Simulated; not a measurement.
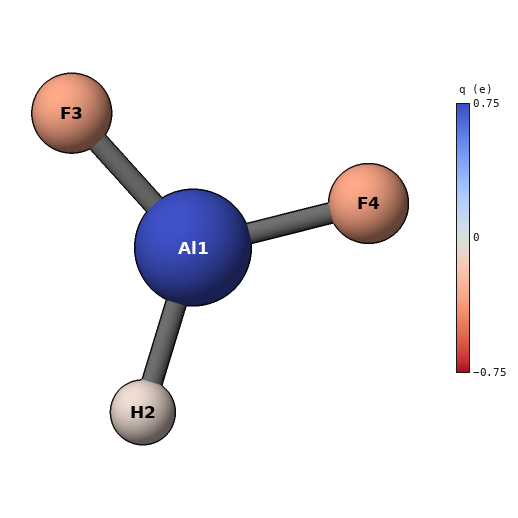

Atoms are coloured by their Mulliken charges. The geometry was computed by an optimisation with PBE0-D4/def2-TZVP. Method: RKS PBE0-D4/def2-TZVP.

Give the Mulliken charges atom by atom.

| atom | value (e) |
| --- | --- |
| Al1 | 0.74 |
| H2 | −0.07 |
| F3 | −0.34 |
| F4 | −0.34 |

Mulliken values depend strongly on the basis set and can even reverse the polarity of a bond.

The PBE0-D4/def2-TZVP vibrational analysis behind this (4 atoms in its input) took 9.5 s on 2 threads of Intel Xeon Platinum 8375C. The host was shared with other jobs. The program was a development build.
